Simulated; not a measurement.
Run report: CH$_{5}$NSSi, nudged elastic band (part 2 of 2)

The same run, continued: CH$_{5}$NSSi; RKS r2SCAN-D4/STO-3G. The run did not end well. It belongs to a series of runs on one base structure; here: band between the two ends.

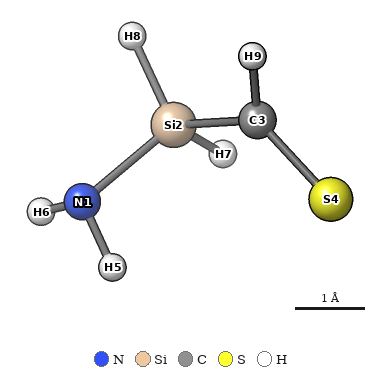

Fig. 1: The input geometry (ball-and-stick view, seen at a tilt; atoms are numbered from 1 in the order of the input).

The last band as extended XYZ (Å, eV, eV/Å):
```
9
Properties=species:S:1:pos:R:3:forces:R:3 image=0 energy=-21074.26134
N    -0.9695    0.8171   -0.9090   -0.0009  -0.0004  -0.0044
Si    0.5767    0.1555   -0.2753    0.0024   0.0003  -0.0014
C     0.2173   -0.5722    1.4260   -0.0107   0.0042   0.0113
S    -0.5475   -1.9699    1.7262    0.0072   0.0038  -0.0034
H    -1.6229   -0.0045   -1.0272    0.0036   0.0001   0.0013
H    -0.7921    1.0933   -1.9135    0.0005  -0.0004   0.0077
H     1.1566   -0.8853   -1.1151   -0.0016  -0.0004   0.0012
H     1.5136    1.2567   -0.2021    0.0003  -0.0014  -0.0015
H     0.5564    0.0629    2.2730   -0.0008  -0.0058  -0.0107
9
Properties=species:S:1:pos:R:3:forces:R:3 image=1 energy=-21073.25077
N    -1.1662    0.5679   -0.9230    0.1640   0.1603   0.0876
Si    0.4934    0.0550   -0.3161   -0.0617   0.0310  -0.1686
C     0.1579   -0.8007    1.3241    0.0137   0.1987   0.2270
S     0.6524   -2.3229    1.5991   -0.0641   0.2410   0.1947
H    -1.3146    1.4196   -0.2705   -0.0257  -0.6293  -0.3696
H    -0.9396    1.1049   -1.8170   -0.0302  -0.1440   0.0148
H     1.4044   -0.8601   -0.8877   -0.5653  -1.6817  -1.1757
H     1.3659    1.0947   -0.7328    0.4460   1.8165   1.1094
H    -0.5652   -0.3047    2.0067    0.1234   0.0074   0.0803
9
Properties=species:S:1:pos:R:3:forces:R:3 image=2 energy=-21073.43060
N    -0.9727    0.9537   -0.7275   -0.0294   0.4177   0.3652
Si    0.4822    0.0793   -0.3021    0.6172  -0.6791  -0.1228
C     0.0652   -1.1221    1.0861   -0.8776   0.9676  -0.1539
S     0.3057   -2.7021    1.1707    0.2000  -0.8686   0.1927
H    -1.2928    1.6460   -0.0175   -0.1642   0.2408   0.1745
H    -0.8414    1.5024   -1.6077    0.0820   0.1386  -0.0105
H     1.8308    0.4077    0.0371    0.4281   1.6660   1.2668
H     0.9577   -0.2522   -1.5776   -0.5420  -1.4648  -1.4913
H    -0.4462   -0.5591    1.9213    0.2859  -0.4180  -0.2208
9
Properties=species:S:1:pos:R:3:forces:R:3 image=3 energy=-21074.27731
N    -0.6160    1.1937   -0.9666   -0.0425  -0.0597  -0.0830
Si    0.7066    0.2362   -0.2465    0.2925  -0.4194   0.1326
C     0.1035   -1.1367    0.9128   -0.2596   0.8290   0.6046
S    -1.0421   -2.2311    0.6166   -0.3408  -0.5855  -0.3987
H    -1.1201    1.6826   -0.1818   -0.0468   0.0516   0.1020
H    -1.3388    0.4921   -1.2806   -0.0967   0.0317  -0.0991
H     1.5704    1.1372    0.4824    0.0326   0.0480  -0.0154
H     1.4134   -0.4104   -1.3284    0.0629   0.1020  -0.1439
H     0.4116   -1.0099    1.9749    0.3983   0.0023  -0.0991
9
Properties=species:S:1:pos:R:3:forces:R:3 image=4 energy=-21073.98249
N    -0.9344    0.6875   -1.0233    0.2508   0.3459   0.0850
Si    0.5375    0.3186   -0.0806   -0.2324   0.3859   0.3759
C     0.2284   -1.2518    0.8703    0.5081  -1.2014  -0.6851
S    -0.9046   -2.3721    0.6009   -0.3896  -0.1261   0.0976
H    -0.7197    1.4349   -1.7549   -0.3278  -0.2910   0.7847
H    -1.6772    1.0950   -0.3823    0.3642   0.0197  -0.5551
H     0.9040    1.0608    1.1093   -0.0579   1.0215  -0.2205
H     1.6518    0.4303   -1.0025   -0.0048  -0.3959   0.0028
H     1.0027   -1.4493    1.6459   -0.1107   0.2413   0.1147
9
Properties=species:S:1:pos:R:3:forces:R:3 image=5 energy=-21074.49113
N    -1.0619    0.7807   -1.2120   -0.2958  -0.0445  -0.1898
Si    0.2991    0.0566   -0.4214   -0.2109  -0.3724  -0.5244
C     0.4632   -0.8128    1.1616    0.0676   0.6522   0.5242
S     0.4839   -2.0420   -0.2303    0.9770   0.5163  -0.2319
H    -0.8287    1.7326   -1.5604   -0.1415   0.1956   0.0520
H    -1.9152    0.8597   -0.6223   -0.1290   0.0707  -0.0346
H     1.3329   -0.3253    1.6148    1.0496  -1.3256   0.2451
H     1.4997    0.8293   -0.7074   -0.1763  -0.1303  -0.1842
H    -0.1846   -1.1251    1.9603   -1.1407   0.4382   0.3435
9
Properties=species:S:1:pos:R:3:forces:R:3 image=6 energy=-21075.18597
N    -1.0903    1.0833   -0.8341   -0.0633  -0.0814  -0.0101
Si    0.3318    0.0821   -0.4671   -0.0245  -0.0268   0.0308
C     0.6549   -0.5736    1.2252    0.0216   0.0317  -0.0379
S     0.2862   -1.9561    0.0352    0.0323  -0.0251  -0.1367
H    -1.9757    0.5937   -0.5356    0.1161   0.0306  -0.0016
H    -1.1842    1.1296   -1.8854   -0.0262  -0.0061   0.1475
H     1.6840   -0.5643    1.6056   -0.0166   0.0000   0.0449
H     1.4435    0.6364   -1.2089    0.0398  -0.0463  -0.0146
H    -0.0617   -0.4774    2.0480   -0.0793   0.1235  -0.0224
9
Properties=species:S:1:pos:R:3:forces:R:3 image=7 energy=-21073.09639
N    -1.1832    0.6667   -1.2805    0.0738  -0.0616   0.0591
Si    0.2724    0.7806   -0.2357    0.1067   0.0352  -0.1651
C     0.7493   -0.6299    0.6611    0.0163   0.2488   0.0677
S    -0.2083   -1.9919    1.1814   -0.3245  -0.0061   0.2801
H    -1.9324    1.2828   -0.8529    0.1188  -0.2134  -0.2893
H    -0.9579    1.1497   -2.1942   -0.1610   0.1145   0.2040
H     1.6561   -0.5015    1.2666    0.1562  -0.0704  -0.2029
H     1.4195    1.2057   -1.0235    0.0135   0.2009   0.0225
H     0.2731   -2.0085    2.4606    0.0000  -0.2478   0.0239
9
Properties=species:S:1:pos:R:3:forces:R:3 image=8 energy=-21073.25102
N    -1.2030    0.9832   -0.9260    0.0019   0.0045   0.1938
Si    0.4806    0.7567   -0.3812    0.0404  -0.0784  -0.2215
C     0.6674   -0.4557    0.8215    0.0293  -0.0212   0.0581
S    -0.3999   -1.8507    0.9998   -0.3271   0.2172  -0.0416
H    -1.2637    1.6503   -1.7252    0.2665   0.6143  -0.2550
H    -1.4942    0.1043   -1.4077   -0.2703  -0.6360   0.0592
H     1.6065   -0.5057    1.3811    0.0081  -0.1001  -0.0587
H     1.1634    2.0156   -0.1882   -0.0791   0.1534   0.1509
H     0.5314   -2.7443    1.4088    0.3303  -0.1536   0.1149
9
Properties=species:S:1:pos:R:3:forces:R:3 image=9 energy=-21074.97759
N    -1.2921    0.8557   -0.9288   -0.0109  -0.2580  -0.1938
Si    0.0359    0.5271    0.1728   -0.1817  -0.0558   0.2076
C     0.9491   -1.0370    0.5911    0.1171  -0.2307  -0.0266
S    -0.4859   -0.7731    1.7303   -0.0973   0.4954   0.3767
H    -1.0675    1.5222   -1.7040    0.2241  -0.0645  -0.0062
H    -1.6517   -0.0086   -1.3975   -0.0690   0.0467  -0.0038
H     1.9232   -0.8925    1.0802    0.0780  -0.1269  -0.0729
H     0.7632    1.7740    0.3488   -0.1123  -0.1339   0.1425
H     0.9142   -2.0141    0.0898    0.0521   0.3276  -0.4235
9
Properties=species:S:1:pos:R:3:forces:R:3 image=10 energy=-21075.20738
N    -0.9236    0.5841   -1.3210   -0.0156   0.0011  -0.0074
Si    0.3015    0.5611   -0.0404    0.0115   0.0023   0.0097
C     0.6912   -1.0578    0.7389    0.0000  -0.0041   0.0107
S    -0.0918    0.1023    1.9695   -0.0103   0.0065   0.0022
H    -1.7540    0.0102   -1.0235    0.0119   0.0113   0.0002
H    -1.3198    1.5555   -1.4096   -0.0003  -0.0106   0.0009
H     1.7279   -1.3374    0.9607    0.0040   0.0004  -0.0118
H     1.3649    1.4797   -0.3871   -0.0026  -0.0053  -0.0008
H     0.0923   -1.9439    0.4954    0.0015  -0.0017  -0.0037
```

This output came from the following input.

The input:
```yaml
crystal:
  periodic: [false, false, false]
  atoms:
    - { symbol: "N", position_ang: [-0.969504, 0.817079, -0.909046] }
    - { symbol: Si, position_ang: [0.5767, 0.155529, -0.275339] }
    - { symbol: C, position_ang: [0.217333, -0.57221, 1.425977] }
    - { symbol: S, position_ang: [-0.547539, -1.96986, 1.726197] }
    - { symbol: H, position_ang: [-1.62295, -0.004534, -1.027218] }
    - { symbol: H, position_ang: [-0.792133, 1.093265, -1.913459] }
    - { symbol: H, position_ang: [1.156608, -0.885254, -1.115125] }
    - { symbol: H, position_ang: [1.513594, 1.256742, -0.202097] }
    - { symbol: H, position_ang: [0.55639, 0.062943, 2.273011] }
basis:
  gaussian: { orbitals: STO-3G }
hamiltonian:
  xc: r2scan
  dispersion: d4
neb:
  order_check: false
  images: 9
  f_tol: 0.03
  max_iterations: 60
  final_atoms:
    - { symbol: "N", position_ang: [-0.92359921, 0.58408706, -1.32098564] }
    - { symbol: Si, position_ang: [0.30153658, 0.56112246, -0.04039419] }
    - { symbol: C, position_ang: [0.69117755, -1.05780531, 0.73888153] }
    - { symbol: S, position_ang: [-0.09177662, 0.10225485, 1.96953191] }
    - { symbol: H, position_ang: [-1.75399707, 0.01016572, -1.02346506] }
    - { symbol: H, position_ang: [-1.31984176, 1.55548338, -1.40960996] }
    - { symbol: H, position_ang: [1.72786161, -1.33740171, 0.96071354] }
    - { symbol: H, position_ang: [1.36487256, 1.47971544, -0.38712805] }
    - { symbol: H, position_ang: [0.09226536, -1.94392188, 0.49535694] }
  initial_path:
    images:
      - { positions_ang: [[-0.969504, 0.817079, -0.909046], [0.5767, 0.155529, -0.275339], [0.217333, -0.57221, 1.425977], [-0.547539, -1.96986, 1.726197], [-1.62295, -0.004534, -1.027218], [-0.792133, 1.093265, -1.913459], [1.156608, -0.885254, -1.115125], [1.513594, 1.256742, -0.202097], [0.55639, 0.062943, 2.273011]] }
      - { positions_ang: [[-0.93921352, 0.80470114, -0.93452952], [0.57953557, 0.17452644, -0.2935589], [0.24195445, -0.5744363, 1.39547015], [-0.47312563, -1.99824886, 1.64986061], [-1.59499417, -0.00578688, -1.05999495], [-0.7713338, 1.10864944, -1.92662441], [0.95665785, -0.9084821, -0.89574596], [1.50955063, 1.29967821, -0.21360676], [0.57946762, 0.05309891, 2.26163075]] }
      - { positions_ang: [[-0.90892304, 0.79232328, -0.96001304], [0.58237115, 0.19352387, -0.3117788], [0.26657589, -0.5766626, 1.36496329], [-0.39871225, -2.02663771, 1.57352421], [-1.56703834, -0.00703976, -1.0927719], [-0.7505346, 1.12403387, -1.93978982], [0.75670769, -0.9317102, -0.67636693], [1.50550726, 1.34261442, -0.22511652], [0.60254523, 0.04325481, 2.25025051]] }
      - { positions_ang: [[-0.87863256, 0.77994543, -0.98549657], [0.58520672, 0.21252131, -0.32999869], [0.29119734, -0.57888889, 1.33445644], [-0.32429888, -2.05502657, 1.49718782], [-1.53908251, -0.00829263, -1.12554885], [-0.7297354, 1.13941831, -1.95295523], [0.55675754, -0.95493831, -0.45698789], [1.5014639, 1.38555063, -0.23662628], [0.62562285, 0.03341072, 2.23887026]] }
      - { positions_ang: [[-0.84834208, 0.76756757, -1.01098009], [0.58804229, 0.23151875, -0.34821859], [0.31581879, -0.58111519, 1.30394958], [-0.24988551, -2.08341543, 1.42085143], [-1.51112668, -0.00954551, -1.1583258], [-0.70893619, 1.15480275, -1.96612064], [0.35680739, -0.97816641, -0.23760886], [1.49742053, 1.42848685, -0.24813604], [0.64870046, 0.02356663, 2.22749001]] }
      - { positions_ang: [[-0.81805159, 0.75518971, -1.03646361], [0.59087786, 0.25051618, -0.36643849], [0.34044023, -0.58334149, 1.27344273], [-0.17547214, -2.11180428, 1.34451503], [-1.48317084, -0.01079839, -1.19110275], [-0.68813699, 1.17018719, -1.97928605], [0.15685723, -1.00139451, -0.01822982], [1.49337716, 1.47142306, -0.2596458], [0.67177808, 0.01372254, 2.21610977]] }
      - { positions_ang: [[-0.83916112, 0.72096918, -1.09336802], [0.53300961, 0.31263744, -0.30122963], [0.4105877, -0.67823425, 1.16653049], [-0.15873303, -1.66899246, 1.46951841], [-1.53733609, -0.00660557, -1.15757522], [-0.81447794, 1.24724642, -1.86535083], [0.47105811, -1.06859595, 0.17755885], [1.46767624, 1.47308153, -0.28514225], [0.55587554, -0.37780635, 1.8719592]] }
      - { positions_ang: [[-0.86027064, 0.68674865, -1.15027242], [0.47514135, 0.37475869, -0.23602077], [0.48073516, -0.77312702, 1.05961825], [-0.14199393, -1.22618063, 1.59452178], [-1.59150134, -0.00241275, -1.12404768], [-0.9408189, 1.32430566, -1.75141561], [0.78525898, -1.13579739, 0.37334752], [1.44197532, 1.47474001, -0.3106387], [0.43997299, -0.76933523, 1.52780863]] }
      - { positions_ang: [[-0.88138016, 0.65252812, -1.20717683], [0.41727309, 0.43687995, -0.17081191], [0.55088262, -0.86801978, 0.95270601], [-0.12525483, -0.78336881, 1.71952516], [-1.64566658, 0.00178007, -1.09052014], [-1.06715985, 1.4013649, -1.63748039], [1.09945986, -1.20299883, 0.56913619], [1.4162744, 1.47639849, -0.33613515], [0.32407045, -1.16086411, 1.18365807]] }
      - { positions_ang: [[-0.90248969, 0.61830759, -1.26408124], [0.35940484, 0.4990012, -0.10560305], [0.62103008, -0.96291255, 0.84579377], [-0.10851573, -0.34055698, 1.84452853], [-1.69983183, 0.0059729, -1.0569926], [-1.1935008, 1.47842414, -1.52354518], [1.41366074, -1.27020027, 0.76492487], [1.39057348, 1.47805696, -0.3616316], [0.20816791, -1.552393, 0.8395075]] }
      - { positions_ang: [[-0.92359921, 0.58408706, -1.32098564], [0.30153658, 0.56112246, -0.04039419], [0.69117755, -1.05780531, 0.73888153], [-0.09177662, 0.10225485, 1.96953191], [-1.75399707, 0.01016572, -1.02346506], [-1.31984176, 1.55548338, -1.40960996], [1.72786161, -1.33740171, 0.96071354], [1.36487256, 1.47971544, -0.38712805], [0.09226536, -1.94392188, 0.49535694]] }
```

Launch command:
```bash
dft run input.yaml --threads 1 --pin off --max-ram 2048MiB --backend cpu --events-out ev --progress --plain --runs-dir out
```

Outcome:

| quantity | value |
| --- | --- |
| outcome | not converged |
| highest image above the start (band not converged) | 1.165 eV |
| highest image above the end | 2.111 eV |
| hardware | 1 thread of Arm Neoverse V1, 24 GiB of memory available, shared host |
| wall time | 26 min |
| peak memory | 0.11 GiB |

The run did not converge: “NEB band did not converge after 60 iterations: max|band force component| = 1.15e0 eV/Å (threshold 3.0e-2); raise `neb.max_iterations` in a new run, which can start from the last band evaluated (`neb.initial_path`, with `crystal.atoms` and `neb.final_atoms` set to its first and last images), add images, or start from endpoints closer to local minima …” Its last values aren't those of a finished run.
